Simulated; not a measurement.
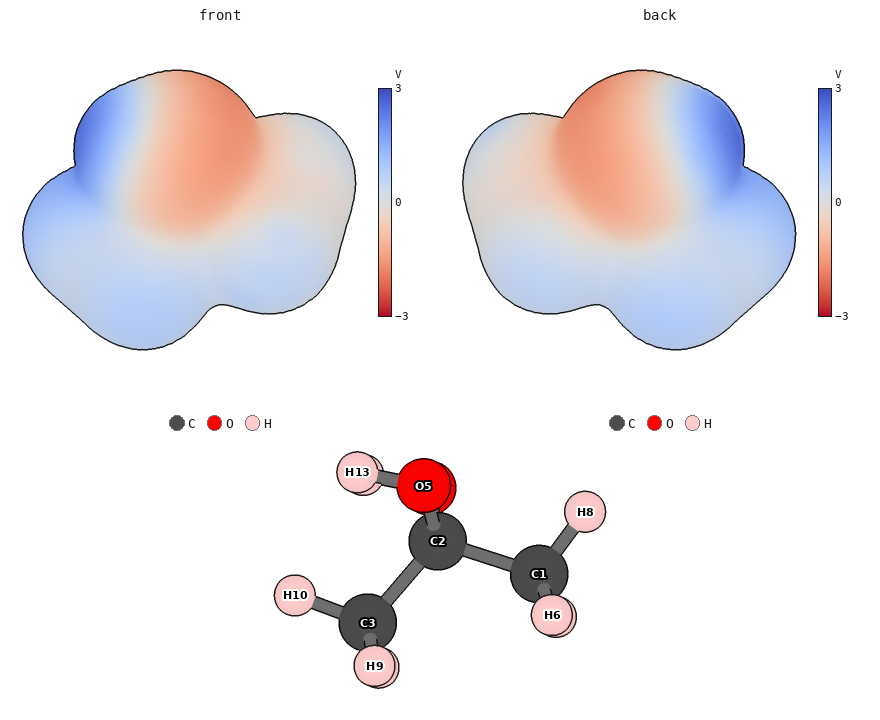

The picture shows: C$_{3}$H$_{8}$O$_{2}$ (SMILES CC(C)(O)O). The electrostatic potential painted on the density surface at 0.002 e/bohr³, seen from the front and from behind; red is negative and blue positive. The bare structure is drawn below in the same view.

Geometry: PBE0-D3(BJ)/def2-SVP.

Method: isolated molecule in a Gaussian basis; Kohn-Sham density functional theory, functional PBE0.

Input

```
crystal:
  periodic: [false, false, false]
  atoms:
    - {symbol: C, position_ang: [-0.409715, 1.475494, -1.214604]}
    - {symbol: C, position_ang: [-0.753589, 1.587937, 0.256103]}
    - {symbol: C, position_ang: [-2.187532, 2.051220, 0.492969]}
    - {symbol: O, position_ang: [0.147937, 2.518094, 0.799435]}
    - {symbol: O, position_ang: [-0.566025, 0.307105, 0.801485]}
    - {symbol: H, position_ang: [-1.063142, 0.741929, -1.704872]}
    - {symbol: H, position_ang: [-0.511740, 2.451685, -1.706617]}
    - {symbol: H, position_ang: [0.632156, 1.139399, -1.304588]}
    - {symbol: H, position_ang: [-2.906218, 1.342228, 0.058369]}
    - {symbol: H, position_ang: [-2.392059, 2.118049, 1.576938]}
    - {symbol: H, position_ang: [-2.356011, 3.046083, 0.057152]}
    - {symbol: H, position_ang: [-0.135992, 2.730857, 1.695144]}
    - {symbol: H, position_ang: [-0.919393, 0.302348, 1.697740]}
basis:
  gaussian:
    orbitals: def2-SVPD
total_charge: 0
hamiltonian:
  xc: pbe0
output:
  forces: true
  orbitals: {seedname: orbitals}
```

Launched as:

```sh
dft run input.yaml --threads 2 --pin off --max-ram 4350MiB --events-out events.jsonl --progress --plain --runs-dir runs
```

Where is the surface potential most negative and most positive?

The most negative region (about −1.7 V) lies over O4 and O5, the most positive (about +2.4 V) over H12 and H13.

Timing: the run behind this (13 atoms in its input) took 2.3 s of wall time on 2 threads of AMD EPYC 9R45 (Zen 5). The host was shared, and the program was a development build.
